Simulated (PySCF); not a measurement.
# C5H11P: magnetic properties

What do calculations give for the magnetic properties of C5H11P (`C=CP(=C)(C)C`)?

Computed with PySCF 2.14.0 and routines of our own; the level stands in each step. Atoms count from 0.

## 1. The system as given

17 atoms, charge 0, multiplicity 1; geometry from: GFN2-xTB.

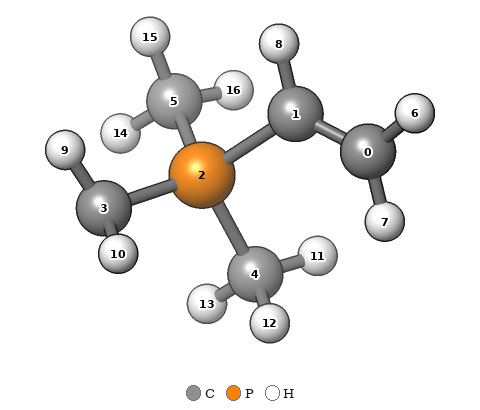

The starting geometry (carbon grey, phosphorus orange, hydrogen white).

## 2. Magnetic properties: GIAO KT3/pcSseg-1

Job settings and geometry (Å):

```
{"job": {"kind": "mag", "xc": "KT3", "basis": "pcSseg-1", "isotopologues": 2}, "charge": 0, "multiplicity": 1}
C      2.203610    -1.020594     0.029501
C      1.484402     0.076068     0.232701
P     -0.345363     0.159186     0.257019
C     -1.343001     0.035133     1.639008
C     -0.864982    -1.102424    -0.949487
C     -0.653432     1.760722    -0.552534
H      3.267914    -1.045983     0.201934
H      1.762219    -1.926945    -0.351852
H      1.950657     0.963638     0.652599
H     -1.157606     0.858253     2.328254
H     -1.194059    -0.923156     2.135691
H     -0.268038    -1.045001    -1.858092
H     -0.765036    -2.088559    -0.500085
H     -1.916782    -0.926777    -1.169730
H     -1.731556     1.890504    -0.629257
H     -0.243885     2.560285     0.062781
H     -0.192058     1.787677    -1.538360
```

With the program's defaults for keys left out, this is: GIAO KT3/pcSseg-1 magnetisability, rotational g tensor and spin-rotation constants, non-relativistic, gas phase.

The run is started by

```console
> OMP_NUM_THREADS=1 python excited_run.py task.json out
```

One launch serves the whole session: the jobs run in the order shown.

The log of the run:

```text
coarse grid: 13880 points
cycle   1  E = -544.0163875461  dE =  4.679e-01  |g| = 7.216e-01  |ddm| = 3.673e+00
cycle   2  E = -543.5206986576  dE =  4.957e-01  |g| = 1.306e+00  |ddm| = 2.995e+00
cycle   3  E = -544.0834402702  dE = -5.627e-01  |g| = 4.979e-01  |ddm| = 2.821e+00
cycle   4  E = -544.1672807465  dE = -8.384e-02  |g| = 4.601e-02  |ddm| = 7.270e-01
cycle   5  E = -544.1678083993  dE = -5.277e-04  |g| = 3.719e-02  |ddm| = 1.740e-01
cycle   6  E = -544.1680748101  dE = -2.664e-04  |g| = 2.175e-02  |ddm| = 6.201e-02
cycle   7  E = -544.1682136357  dE = -1.388e-04  |g| = 4.853e-03  |ddm| = 2.394e-02
cycle   8  E = -544.1682196225  dE = -5.987e-06  |g| = 1.327e-03  |ddm| = 6.672e-03
final grid: 127064 points
cycle   9  E = -544.1891862056  dE = -1.727e-04  |g| = 8.474e-03  |ddm| = 4.733e-02
cycle  10  E = -544.1891814596  dE =  4.746e-06  |g| = 7.075e-03  |ddm| = 1.030e-02
cycle  11  E = -544.1891885230  dE = -7.063e-06  |g| = 3.654e-03  |ddm| = 1.066e-02
cycle  12  E = -544.1891921261  dE = -3.603e-06  |g| = 1.335e-03  |ddm| = 5.964e-03
cycle  13  E = -544.1891926951  dE = -5.690e-07  |g| = 9.612e-05  |ddm| = 1.723e-03
cycle  14  E = -544.1891926945  dE =  5.289e-10  |g| = 1.012e-04  |ddm| = 2.198e-04
cycle  15  E = -544.1891926974  dE = -2.835e-09  |g| = 2.183e-05  |ddm| = 1.704e-04
cycle  16  E = -544.1891926975  dE = -1.546e-10  |g| = 4.412e-06  |ddm| = 4.429e-05
converged SCF energy = -544.1891926975

Magnetisability tensor (1e-30 J/T^2)
    -1210.21       23.43       53.05
       23.43    -1158.00       41.44
       53.05       41.44    -1282.71
isotropic -1216.97   principal values   -1315.26  -1209.75  -1125.91
isotropic susceptibility -73.288 1e-6 cm^3/mol

Inertial axes            a          b          c
rot. const./GHz      3.5793     2.1476     2.0592
chi total           -73.793    -69.532    -76.538
chi diamagnetic    -468.882   -691.538   -717.980
chi paramagnetic    395.088    622.005    641.442
quadrupole/D A       -3.541      4.537     -0.996
g nuclear            0.6515     0.6108     0.6143
g electronic        -0.6644    -0.6276    -0.6205
g total             -0.0128    -0.0168    -0.0062

Spin-rotation constants (kHz, H = +C I.J)
atom  isotope        aa         bb         cc
  2    31P        5.667      3.580      2.621
  6     1H        0.177     -0.154     -0.203
  7     1H       -0.356      0.135     -0.180
  8     1H       -0.348      0.140     -0.167
  9     1H       -0.393     -0.104     -0.089
 10     1H       -0.342     -0.083     -0.158
 11     1H       -0.289     -0.211     -0.050
 12     1H       -0.336     -0.010     -0.189
 13     1H       -0.008     -0.207     -0.207
 14     1H        0.058     -0.214     -0.236
 15     1H       -0.398     -0.031     -0.146
 16     1H       -0.317     -0.227     -0.018
  0    13C*       1.241      0.760      0.339
  1    13C*       1.247      0.904      0.443
  3    13C*       0.457      0.277      0.299
  4    13C*       0.497      0.315      0.275
* in the singly substituted isotopologue

Isotopologues: g along a, b, c
2H    at 6,7,8,9,10,11,    -0.0104    -0.0146    -0.0041
13C   at 0                 -0.0129    -0.0164    -0.0061
```

It took 22 s on 1 thread of AMD EPYC 9R45, shared host; peak memory 0.6 GiB.

In short:

| quantity | value |
| --- | --- |
| magnetisability | -1217·10⁻³⁰ J/T² |
| molar susceptibility | -73.3·10⁻⁶ cm³/mol |
| rotational g (a, b, c) | -0.0128, -0.0168, -0.0062 |

## 3. Magnetic properties: GIAO OPBE/STO-3G

Settings changed since step 2:

```diff
@@ -1,2 +1,2 @@
-{"job": {"kind": "mag", "xc": "KT3", "basis": "pcSseg-1", "isotopologues": 2}, "charge": 0, "multiplicity": 1}
+{"job": {"kind": "mag", "xc": "OPBE", "basis": "STO-3G"}, "charge": 0, "multiplicity": 1}
 C      2.203610    -1.020594     0.029501
```

Method: GIAO OPBE/STO-3G magnetisability, rotational g tensor and spin-rotation constants, non-relativistic, gas phase.

The log of the run:

```text
coarse grid: 13880 points
cycle   1  E = -532.0778893519  dE =  4.438e-01  |g| = 5.680e-01  |ddm| = 5.027e+00
cycle   2  E = -530.8347438193  dE =  1.243e+00  |g| = 1.458e+00  |ddm| = 3.697e+00
cycle   3  E = -532.1264200768  dE = -1.292e+00  |g| = 4.351e-01  |ddm| = 3.480e+00
cycle   4  E = -532.2021763623  dE = -7.576e-02  |g| = 7.963e-02  |ddm| = 7.179e-01
cycle   5  E = -532.2041375858  dE = -1.961e-03  |g| = 6.195e-02  |ddm| = 2.547e-01
cycle   6  E = -532.2051565287  dE = -1.019e-03  |g| = 2.475e-02  |ddm| = 1.085e-01
cycle   7  E = -532.2053517119  dE = -1.952e-04  |g| = 6.278e-03  |ddm| = 3.971e-02
cycle   8  E = -532.2053609881  dE = -9.276e-06  |g| = 2.523e-03  |ddm| = 1.246e-02
final grid: 127064 points
cycle   9  E = -532.1633741287  dE = -2.608e-06  |g| = 1.092e-02  |ddm| = 3.712e-02
cycle  10  E = -532.1629076078  dE =  4.665e-04  |g| = 3.408e-02  |ddm| = 1.047e-01
cycle  11  E = -532.1634177597  dE = -5.102e-04  |g| = 3.622e-03  |ddm| = 8.778e-02
cycle  12  E = -532.1634233675  dE = -5.608e-06  |g| = 2.080e-04  |ddm| = 7.661e-03
cycle  13  E = -532.1634233820  dE = -1.446e-08  |g| = 1.188e-04  |ddm| = 5.222e-04
cycle  14  E = -532.1634233855  dE = -3.534e-09  |g| = 5.603e-05  |ddm| = 2.117e-04
cycle  15  E = -532.1634233866  dE = -1.070e-09  |g| = 8.423e-06  |ddm| = 8.634e-05
cycle  16  E = -532.1634233866  dE = -2.547e-11  |g| = 1.462e-06  |ddm| = 1.678e-05
converged SCF energy = -532.1634233866

Magnetisability tensor (1e-30 J/T^2)
    -1244.16       14.77       30.69
       14.77    -1210.86       53.18
       30.69       53.18    -1339.76
isotropic -1264.92   principal values   -1363.77  -1249.21  -1181.79
isotropic susceptibility -76.176 1e-6 cm^3/mol

Inertial axes            a          b          c
rot. const./GHz      3.5793     2.1476     2.0592
chi total           -75.362    -72.919    -80.245
chi diamagnetic    -463.359   -686.529   -713.875
chi paramagnetic    387.996    613.610    633.630
quadrupole/D A       -4.635      4.317      0.318
g nuclear            0.6515     0.6108     0.6143
g electronic        -0.6524    -0.6191    -0.6130
g total             -0.0009    -0.0083     0.0014

Spin-rotation constants (kHz, H = +C I.J)
atom  isotope        aa         bb         cc
  2    31P        2.953      1.958      1.211
  6     1H        0.122     -0.159     -0.203
  7     1H       -0.378      0.104     -0.182
  8     1H       -0.370      0.103     -0.162
  9     1H       -0.361     -0.126     -0.111
 10     1H       -0.333     -0.090     -0.164
 11     1H       -0.286     -0.211     -0.078
 12     1H       -0.331     -0.052     -0.188
 13     1H       -0.046     -0.210     -0.209
 14     1H       -0.011     -0.213     -0.226
 15     1H       -0.395     -0.066     -0.148
 16     1H       -0.321     -0.226     -0.049
  0    13C*       0.821      0.525      0.171
  1    13C*       0.867      0.596      0.201
  3    13C*       0.203      0.133      0.183
  4    13C*       0.195      0.140      0.113
* in the singly substituted isotopologue
```

Wall time 5.7 s (1 thread of AMD EPYC 9R45, shared host); peak memory 0.37 GiB.

From this job:

| quantity | value |
| --- | --- |
| magnetisability | -1265·10⁻³⁰ J/T² |
| molar susceptibility | -76.2·10⁻⁶ cm³/mol |
| rotational g (a, b, c) | -0.0009, -0.0083, 0.0014 |

## 4. Magnetic properties: GIAO wB97X/6-31G

Settings changed since step 3:

```diff
@@ -1,2 +1,2 @@
-{"job": {"kind": "mag", "xc": "OPBE", "basis": "STO-3G"}, "charge": 0, "multiplicity": 1}
+{"job": {"kind": "mag", "xc": "wB97X", "basis": "6-31G"}, "charge": 0, "multiplicity": 1}
 C      2.203610    -1.020594     0.029501
```

With the program's defaults for keys left out, this is: GIAO wB97X/6-31G magnetisability, rotational g tensor and spin-rotation constants, non-relativistic, gas phase.

The log of the run:

```text
coarse grid: 13880 points
cycle   1  E = -538.2306103777  dE =  9.784e-01  |g| = 4.208e-01  |ddm| = 3.679e+00
cycle   2  E = -538.2558980993  dE = -2.529e-02  |g| = 3.397e-01  |ddm| = 1.525e+00
cycle   3  E = -538.2888502792  dE = -3.295e-02  |g| = 4.667e-02  |ddm| = 6.208e-01
cycle   4  E = -538.2895061232  dE = -6.558e-04  |g| = 2.001e-02  |ddm| = 1.092e-01
cycle   5  E = -538.2896252079  dE = -1.191e-04  |g| = 3.908e-03  |ddm| = 3.492e-02
cycle   6  E = -538.2896308107  dE = -5.603e-06  |g| = 1.632e-03  |ddm| = 9.909e-03
final grid: 127064 points
cycle   7  E = -538.2294819153  dE = -7.368e-05  |g| = 3.591e-03  |ddm| = 2.961e-02
cycle   8  E = -538.2294859495  dE = -4.034e-06  |g| = 2.183e-03  |ddm| = 8.693e-03
cycle   9  E = -538.2294872717  dE = -1.322e-06  |g| = 5.460e-04  |ddm| = 2.949e-03
cycle  10  E = -538.2294874125  dE = -1.408e-07  |g| = 2.731e-04  |ddm| = 1.888e-03
cycle  11  E = -538.2294874435  dE = -3.101e-08  |g| = 6.789e-05  |ddm| = 8.110e-04
cycle  12  E = -538.2294874482  dE = -4.657e-09  |g| = 3.217e-05  |ddm| = 4.770e-04
cycle  13  E = -538.2294874493  dE = -1.076e-09  |g| = 8.723e-06  |ddm| = 2.797e-04
cycle  14  E = -538.2294874493  dE = -4.638e-11  |g| = 3.156e-06  |ddm| = 4.475e-05
converged SCF energy = -538.2294874493

Magnetisability tensor (1e-30 J/T^2)
    -1291.63       15.24       51.23
       15.24    -1285.40       48.26
       51.23       48.26    -1407.65
isotropic -1328.22   principal values   -1437.81  -1303.74  -1243.11
isotropic susceptibility -79.987 1e-6 cm^3/mol

Inertial axes            a          b          c
rot. const./GHz      3.5793     2.1476     2.0592
chi total           -78.784    -77.122    -84.057
chi diamagnetic    -469.081   -692.024   -718.417
chi paramagnetic    390.297    614.903    634.360
quadrupole/D A       -3.838      4.728     -0.890
g nuclear            0.6515     0.6108     0.6143
g electronic        -0.6563    -0.6204    -0.6137
g total             -0.0048    -0.0096     0.0007

Spin-rotation constants (kHz, H = +C I.J)
atom  isotope        aa         bb         cc
  2    31P        4.605      3.069      2.131
  6     1H        0.156     -0.164     -0.222
  7     1H       -0.380      0.121     -0.195
  8     1H       -0.375      0.120     -0.185
  9     1H       -0.419     -0.134     -0.115
 10     1H       -0.373     -0.116     -0.175
 11     1H       -0.318     -0.233     -0.077
 12     1H       -0.364     -0.042     -0.205
 13     1H       -0.041     -0.226     -0.223
 14     1H        0.012     -0.231     -0.248
 15     1H       -0.427     -0.062     -0.162
 16     1H       -0.347     -0.251     -0.043
  0    13C*       1.183      0.741      0.286
  1    13C*       1.198      0.856      0.349
  3    13C*       0.354      0.177      0.213
  4    13C*       0.380      0.246      0.214
* in the singly substituted isotopologue
```

Run time: 8.5 s. Hardware: 1 thread of AMD EPYC 9R45, shared host; peak memory 0.52 GiB.

Key values:

| quantity | value |
| --- | --- |
| magnetisability | -1328·10⁻³⁰ J/T² |
| molar susceptibility | -80.0·10⁻⁶ cm³/mol |
| rotational g (a, b, c) | -0.0048, -0.0096, 0.0007 |

## 5. Magnetic properties side by side

| level | ξ (10⁻³⁰ J/T²) | g(a) | g(b) | gap (eV) | functions | time |
| --- | --- | --- | --- | --- | --- | --- |
| GIAO KT3/pcSseg-1 | -1217 | -0.0128 | -0.0168 | 2.74 | 164 | 22 s |
| GIAO OPBE/STO-3G | -1265 | -0.0009 | -0.0083 | 2.26 | 45 | 5.7 s |
| GIAO wB97X/6-31G | -1328 | -0.0048 | -0.0096 | 8.63 | 80 | 8.5 s |

## 6. Results

| quantity | value |
| --- | --- |
| magnetisability (step 2, GIAO KT3/pcSseg-1) | -1217·10⁻³⁰ J/T² |
| molar susceptibility (step 2, GIAO KT3/pcSseg-1) | -73.3·10⁻⁶ cm³/mol |
| rotational g (a, b, c) (step 2, GIAO KT3/pcSseg-1) | -0.0128, -0.0168, -0.0062 |
| magnetisability over the levels | -1328 to -1217·10⁻³⁰ J/T² |

GIAO OPBE/STO-3G has a minimal basis, so it is left out of the spread where two other levels stand. The magnetisability spreads by 8.7 % over 2 levels, from GIAO wB97X/6-31G (8.5 s) to GIAO KT3/pcSseg-1 (22 s); the runs took 8.5 s to 22 s. Two levels can agree by chance, so this spread shows no convergence. Vibrational averaging and real surroundings are missing from these values.
